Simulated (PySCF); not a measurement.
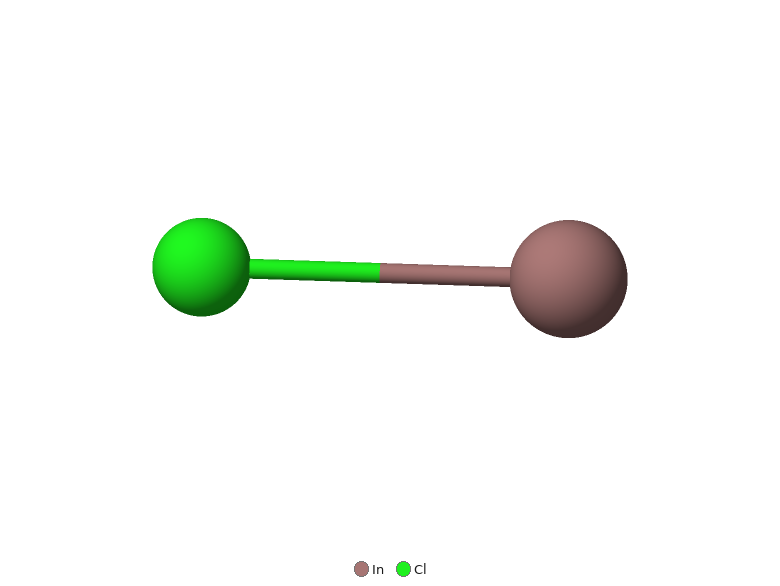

Harmonic vibrations computed with RKS-based ωB97X, In def2-TZVP with ECP28, Cl def2-TZVP; scalar-relativistic core potentials; density fitting (PySCF 2.14.0) at a stationary point of the same level.

Question: How many imaginary frequencies does it have?

Answer: A minimum: no imaginary frequency, and the lowest mode lies at 315 cm⁻¹.

Question: How many vibrational modes are there, and where do they lie?

Answer: 1 modes: 315 cm⁻¹.

Run time: the PySCF run behind this (2 atoms in its input) took 36 s on one thread of Arm Neoverse N1. The host was shared, so the time is rough.
